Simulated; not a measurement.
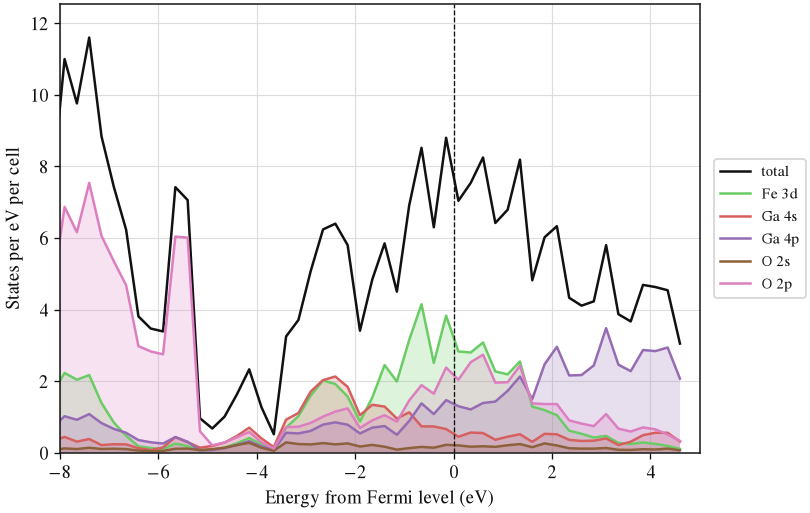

Figure made from data computed with an electronic-structure code.

Density of states. Energies are counted from the Fermi level. The partial curves are projected on Löwdin-orthogonalised atomic shells.

Input of the run:

```
crystal:
  lattice:
    - [3.073019, 4.859759, -0.044586]
    - [2.859048, -4.722523, -0.009899]
    - [1.202674, 0.046549, -5.319889]
  atoms:
    - { symbol: Fe, position: [0.169955, 0.169437, 0.859282] }
    - { symbol: Fe, position: [0.819139, 0.821546, 0.147083] }
    - { symbol: Ga, position: [0.377424, 0.371477, 0.346338] }
    - { symbol: Ga, position: [0.642375, 0.630599, 0.639586] }
    - { symbol: Ga, position: [0.184545, 0.812189, 0.516386] }
    - { symbol: Ga, position: [0.813113, 0.185314, 0.501387] }
    - { symbol: O, position: [0.43851, 0.160959, 0.737322] }
    - { symbol: O, position: [0.850207, 0.577974, 0.264276] }
    - { symbol: O, position: [0.554607, 0.838723, 0.281247] }
    - { symbol: O, position: [0.146538, 0.419628, 0.725424] }
    - { symbol: Ga, position: [0.268287, 0.745695, 0.992997] }
    - { symbol: Ga, position: [0.736914, 0.259761, 0.994345] }
    - { symbol: O, position: [0.893633, 0.883797, 0.834888] }
    - { symbol: O, position: [0.090041, 0.08326, 0.164471] }
kpoints:
  mp_grid: { grid: [4, 4, 4], shift: [0.0, 0.5, 0.0] }
magnetization:
  spin_polarized: false
scf:
  occupations: { method: fermi_dirac }
  lower_state_search: "off"
  max_iter: 200
hamiltonian:
  pseudopotentials: { kind: paw }
  xc: pbe
basis:
  ecutwfc: 420
  fft_grid_basis: typed
output:
  forces: true
  stress: true
  eigenvalues: true
  bader: true
  populations: true
  elf: true
  write_potential: true
  volumetric_format: npy
  dos:
    e_range: [-12, 8]
    de: 0.05
    projected: { site_lists: { Fe: [Fe], Ga: [Ga], O: [O] } }
checkpoint:
  read: saved_state
```

Metal or insulator, and how many states lie at the Fermi level?

Answer. It is a metal. The density of states at the Fermi level is about 7.9 per eV and cell (mean within 0.25 eV), or 0.57 per atom.

What carries the states at the Fermi level?

Answer. By projected weight, the states within 0.3 eV of the Fermi level are Fe 3d (45 %), O 2p (30 %) and Ga 4p (20 %).

Where is the tallest peak in the window, and which states make it?

Answer. The tallest peak in the window is at −7.4 eV; by projected weight it is O 2p (65 %) and Fe 3d (20 %).

The run has no spin polarisation, so a magnetic state may lie lower. The structure was built from a prototype or by substitution, so it need not be a known phase. The atoms aren't at rest in this cell (largest force 9.9 eV/Å), so the relaxed material can differ. The cell is at 64 GPa in this functional.

Cost: the run behind this (14 atoms in its input) took 3.4 min of wall time on 2 threads (processor not recorded). The program was a development build.
